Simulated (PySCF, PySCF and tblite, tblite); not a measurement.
# C4H7O+: a path driven as rotation about a bond, and NMR exchange, part 2 of 2

PySCF and tblite. Atoms count from 0. Earlier steps stand in the parts before.

### Step 8. Shieldings, saddle of leg 1: PBE0/pcSseg-1

What the job is given:

```
{"job": {"kind": "nmr", "xc": "PBE0", "basis": "pcSseg-1", "pop": false}, "charge": 1, "multiplicity": 1}
C     -2.354903     0.454093     0.133349
C     -1.305643    -0.049580     0.790787
C      0.083423     0.196107     0.414832
O      0.684986    -0.600450    -0.339928
C      2.091227    -0.439135    -0.729999
H     -3.369753     0.233071     0.472961
H     -2.248458     1.088105    -0.751465
H     -1.423531    -0.679133     1.686953
H      0.648588     1.066218     0.805130
H      2.503856     0.469455    -0.270871
H      2.090538    -0.390331    -1.825772
H      2.599669    -1.348420    -0.385978
```

The program printed:

```text
coarse grid: 9776 points
cycle   1  E = -231.1173095234  dE =  8.294e-01  |g| = 4.919e-01  |ddm| = 2.884e+00
cycle   2  E = -231.0301973751  dE =  8.711e-02  |g| = 8.393e-01  |ddm| = 9.183e-01
cycle   3  E = -231.1713804487  dE = -1.412e-01  |g| = 1.273e-01  |ddm| = 5.209e-01
cycle   4  E = -231.1744342801  dE = -3.054e-03  |g| = 3.896e-02  |ddm| = 1.057e-01
cycle   5  E = -231.1747293479  dE = -2.951e-04  |g| = 9.603e-03  |ddm| = 2.938e-02
cycle   6  E = -231.1747450838  dE = -1.574e-05  |g| = 4.803e-03  |ddm| = 9.152e-03
cycle   7  E = -231.1747506373  dE = -5.553e-06  |g| = 7.084e-04  |ddm| = 3.504e-03
final grid: 93648 points
cycle   8  E = -231.2156907816  dE = -8.523e-06  |g| = 1.173e-02  |ddm| = 1.993e-02
cycle   9  E = -231.2156444841  dE =  4.630e-05  |g| = 2.005e-02  |ddm| = 1.553e-02
cycle  10  E = -231.2157162524  dE = -7.177e-05  |g| = 2.334e-03  |ddm| = 1.019e-02
cycle  11  E = -231.2157174510  dE = -1.199e-06  |g| = 2.145e-04  |ddm| = 1.441e-03
cycle  12  E = -231.2157174590  dE = -8.058e-09  |g| = 1.161e-04  |ddm| = 2.475e-04
cycle  13  E = -231.2157174622  dE = -3.186e-09  |g| = 3.711e-05  |ddm| = 1.007e-04
cycle  14  E = -231.2157174625  dE = -3.308e-10  |g| = 5.448e-06  |ddm| = 2.724e-05
converged SCF energy = -231.2157174625

GIAO shielding tensors (ppm)
atom      isotropic    diamagn.    paramagn.     s11        s22        s33       span
  0 C       39.420     252.885    -213.465    -77.484     14.343    181.400    258.884
  1 C       52.123     260.232    -208.108    -48.140     82.836    121.674    169.814
  2 C      -56.759     258.045    -314.804   -164.216    -99.071     93.011    257.227
  3 O     -105.112     400.528    -505.639   -472.754   -154.234    311.653    784.407
  4 C       99.296     247.539    -148.243     59.728     62.098    176.060    116.332
  5 H       24.192      26.099      -1.907     21.496     24.139     26.941      5.445
  6 H       24.671      29.361      -4.690     20.874     24.822     28.318      7.443
  7 H       24.293      27.908      -3.615     23.041     24.218     25.621      2.580
  8 H       21.368      30.727      -9.359     18.312     21.193     24.600      6.288
  9 H       26.175      28.146      -1.971     24.511     24.620     29.393      4.882
 10 H       25.436      27.195      -1.759     23.405     23.830     29.074      5.670
 11 H       25.463      26.553      -1.091     23.378     23.831     29.180      5.802
```

Run time: 6.7 s. Hardware: 1 thread of Arm Neoverse V1, shared host; peak memory 0.57 GiB.

Key values: HOMO -13.30 eV, LUMO -8.26 eV.

### Step 9. Shieldings, end: PBE0/pcSseg-1

What the job is given:

```
{"job": {"kind": "nmr", "xc": "PBE0", "basis": "pcSseg-1", "pop": false}, "charge": 1, "multiplicity": 1}
C     -2.232552     0.117012     0.170846
C     -1.261513     0.311678     1.099315
C      0.124999     0.160902     0.797998
O      0.530838    -0.164785    -0.358051
C      1.944195    -0.321851    -0.679749
H     -3.287828     0.239977     0.430869
H     -1.993049    -0.166784    -0.858666
H     -1.502437     0.594995     2.126830
H      0.879271     0.329521     1.584376
H      2.557892    -0.119737     0.208881
H      2.157627     0.386891    -1.489784
H      2.068321    -1.353510    -1.032251
```

The program printed:

```text
coarse grid: 9776 points
cycle   1  E = -231.1562362032  dE =  7.970e-01  |g| = 4.386e-01  |ddm| = 2.890e+00
cycle   2  E = -231.1000670030  dE =  5.617e-02  |g| = 7.052e-01  |ddm| = 6.998e-01
cycle   3  E = -231.1965748564  dE = -9.651e-02  |g| = 8.465e-02  |ddm| = 4.259e-01
cycle   4  E = -231.1976970565  dE = -1.122e-03  |g| = 4.031e-02  |ddm| = 8.017e-02
cycle   5  E = -231.1980427720  dE = -3.457e-04  |g| = 8.841e-03  |ddm| = 3.390e-02
cycle   6  E = -231.1980560009  dE = -1.323e-05  |g| = 5.142e-03  |ddm| = 9.672e-03
cycle   7  E = -231.1980627679  dE = -6.767e-06  |g| = 6.474e-04  |ddm| = 3.959e-03
final grid: 93648 points
cycle   8  E = -231.2383255944  dE = -9.598e-06  |g| = 1.166e-02  |ddm| = 2.069e-02
cycle   9  E = -231.2382769247  dE =  4.867e-05  |g| = 2.010e-02  |ddm| = 1.741e-02
cycle  10  E = -231.2383511442  dE = -7.422e-05  |g| = 2.274e-03  |ddm| = 1.210e-02
cycle  11  E = -231.2383523357  dE = -1.191e-06  |g| = 1.860e-04  |ddm| = 1.643e-03
cycle  12  E = -231.2383523396  dE = -3.981e-09  |g| = 1.290e-04  |ddm| = 2.185e-04
cycle  13  E = -231.2383523440  dE = -4.388e-09  |g| = 3.533e-05  |ddm| = 1.116e-04
cycle  14  E = -231.2383523443  dE = -3.125e-10  |g| = 4.248e-06  |ddm| = 2.670e-05
converged SCF energy = -231.2383523443

GIAO shielding tensors (ppm)
atom      isotropic    diamagn.    paramagn.     s11        s22        s33       span
  0 C       -3.210     254.617    -257.827   -131.629    -54.852    176.850    308.479
  1 C       50.574     258.385    -207.811    -63.338     57.621    157.438    220.776
  2 C      -22.138     256.663    -278.802    -93.774    -65.841     93.200    186.974
  3 O        6.286     402.112    -395.825   -283.129    -29.406    331.394    614.523
  4 C      103.679     246.698    -143.019     65.405     68.078    177.553    112.148
  5 H       22.719      25.965      -3.247     18.992     23.114     26.049      7.056
  6 H       22.427      30.148      -7.721     17.692     22.416     27.173      9.481
  7 H       23.834      28.285      -4.451     22.489     22.732     26.282      3.793
  8 H       22.768      30.347      -7.579     20.995     21.408     25.902      4.906
  9 H       26.438      27.836      -1.398     24.431     24.843     30.040      5.609
 10 H       25.730      27.344      -1.614     23.209     23.986     29.994      6.786
 11 H       25.729      27.245      -1.516     23.207     23.987     29.992      6.785
```

It took 6.8 s on 1 thread of Arm Neoverse V1, shared host; peak memory 0.57 GiB.

This run: HOMO -13.89 eV, LUMO -8.48 eV.

### Step 10. The path in numbers

What the job is given:

```
{"job": {"smiles": "C=C[CH+]OC", "charge": 1, "mult": 1, "motion": "rotation", "what": "allyl or dienyl ion", "atoms": [1, 2], "drives": [{"terms": [["t", [0, 1, 2, 3], 0.25], ["t", [0, 1, 2, 8], 0.25], ["t", [7, 1, 2, 3], 0.25], ["t", [7, 1, 2, 8], 0.25]], "by": 180, "n": 12}], "study": "path", "level": {"kind": "nmr", "xc": "PBE0", "basis": "pcSseg-1"}, "fields": [90, 360, 500], "first": 1, "seed": 642, "refine": {"xc": "B3LYP", "basis": "def2-SVP"}, "kind": "path"}, "charge": 1, "multiplicity": 1}
C     -2.332838     0.669409     0.702765
C     -1.357708    -0.249484     0.583269
C     -0.047401     0.107581     0.164875
O      0.855969    -0.760335     0.057897
C      2.173968    -0.463980    -0.352662
H     -3.325021     0.390811     1.021562
H     -2.168324     1.714932     0.487954
H     -1.536171    -1.294437     0.801853
H      0.162918     1.158507    -0.063781
H      2.318593     0.596836    -0.565718
H      2.387999    -1.067087    -1.239433
H      2.849933    -0.792881     0.441542
```

The program printed:

```text
stationary points (kcal/mol above the start)
  n  kind          group   xTB      DFT    lowest mode
  0  minimum      Cs       0.00     0.00     131.2
  1  saddle       C1      10.92    16.49    -298.7
  2  minimum      Cs       1.49     2.22     117.6

GFN2-xTB energies: T/K, barrier G, reaction G (kcal/mol), k forward, k back (1/s)
 150.00    10.11     1.43     0.0118       1.42
 200.00    10.15     1.40       67.8   2.31e+03
 250.00    10.21     1.38   1.25e+04      2e+05
 298.15    10.27     1.35   3.66e+05    3.6e+06
 350.00    10.36     1.33   4.97e+06   3.37e+07
 400.00    10.45     1.31   3.26e+07   1.69e+08
 500.00    10.66     1.27   4.57e+08   1.64e+09

B3LYP-D3(BJ)/def2-SVP energies: T/K, barrier G, reaction G (kcal/mol), k forward, k back (1/s)
 150.00    16.34     2.00   9.69e-12   8.03e-09
 200.00    16.38     1.98   1.04e-05    0.00151
 250.00    16.44     1.95     0.0442       2.25
 298.15    16.51     1.93       9.85        256
 350.00    16.59     1.91        635   9.83e+03
 400.00    16.68     1.88   1.28e+04   1.37e+05
 500.00    16.89     1.84   8.61e+05    5.5e+06

PBE0/pcSseg-1 + D3(BJ) energies: T/K, barrier G, reaction G (kcal/mol), k forward, k back (1/s)
 150.00    15.68     2.15   9.01e-11   1.24e-07
 200.00    15.72     2.13   5.55e-05     0.0118
 250.00    15.78     2.10      0.168       11.6
 298.15    15.84     2.08       30.2   1.01e+03
 350.00    15.93     2.06   1.65e+03   3.18e+04
 400.00    16.02     2.04   2.95e+04   3.81e+05
 500.00    16.23     1.99   1.68e+06   1.25e+07
```

Barriers by level (kcal/mol; entropies in cal/(mol K)). Zero-point and thermal terms come from xTB in every row. ΔG‡ leaves symmetry out; the rate counts equivalent paths (a factor of 2); effective ΔG‡, where given, is the barrier that would give that rate by Eyring's equation alone:

| level | ΔE‡ | with zero-point | ΔH‡ | ΔS‡ | ΔG‡ (298 K) | ΔE of reaction | k at 298 K (1/s) | effective ΔG‡ |
| --- | --- | --- | --- | --- | --- | --- | --- | --- |
| GFN2-xTB | 10.92 | 10.08 | 9.79 | -1.6 | 10.27 | 1.49 | 3.7e+05 | 9.86 |
| B3LYP-D3(BJ)/def2-SVP | 17.16 | 16.32 | 16.03 | -1.6 | 16.51 | 2.07 | 9.8 | 16.10 |
| PBE0/pcSseg-1 + D3(BJ) | 16.49 | 15.65 | 15.37 | -1.6 | 15.84 | 2.22 | 30 | 15.43 |

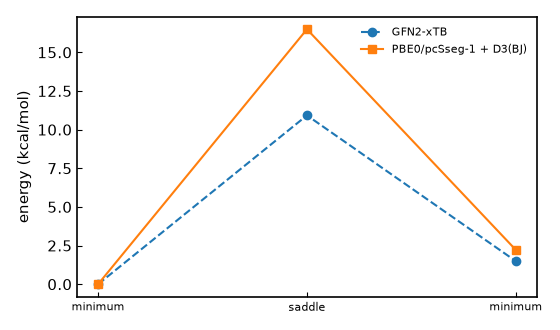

The xTB stationary points, at both levels.

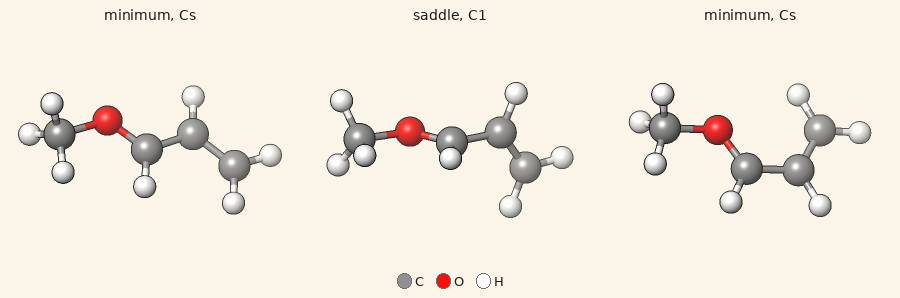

The stationary points in order.

Sites that the driver pairs across this motion, and where their lines would merge (no couplings; faster rotations or exchange between molecules can average them sooner):

| nucleus | sites: shielding (ppm) | proton frequency (MHz) | spread (Hz) | coalescence (K) | lines at 298 K |
| --- | --- | --- | --- | --- | --- |
| $^{17}$O | O3: -13.4; O3 (end): 6.3 | 500 | 1332 | not given | – |
| $^{13}$C | C0: -9.8; C0 (end): -3.2 | 500 | 832 | not given | – |
| $^{13}$C | C1: 45.6; C1 (end): 50.6 | 500 | 623 | not given | – |
| $^{13}$C | C2: -26.9; C2 (end): -22.1 | 500 | 598 | not given | – |
| $^{1}$H | H6: 22.88; H6 (end): 22.43 | 500 | 227 | not given | – |
| $^{1}$H | H5: 22.44; H5 (end): 22.72 | 500 | 140 | not given | – |
| $^{1}$H | H7: 23.60; H7 (end): 23.83 | 500 | 118 | not given | – |
| $^{13}$C | C4: 104.3; C4 (end): 103.7 | 500 | 72 | not given | – |

A dash: the driver gave no coalescence for this row (it judged the minor form too scarce).

Rows that set an atom against itself at the end compare its shielding in the two forms.

Lines of quadrupolar nuclei are broad, so their coalescence could hardly be seen.

### Step 11. Summary of results

This closing draws on all 2 parts.

| quantity | value |
| --- | --- |
| barrier (PBE0/pcSseg-1 + D3(BJ)) | ΔE‡ 16.5, ΔG‡(298 K) 15.8 kcal/mol |
| barrier (GFN2-xTB) | ΔE‡ 10.9 kcal/mol |
| rate at 298 K | 30 s⁻¹ |
| end of the path | 2.2 kcal/mol from the start |

In words: DFT puts the top 16.5 kcal/mol above the start (xTB: 10.9); the rate from the DFT barrier is 30 s⁻¹ at 298 K. An error of 1.4 kcal/mol changes that rate tenfold.
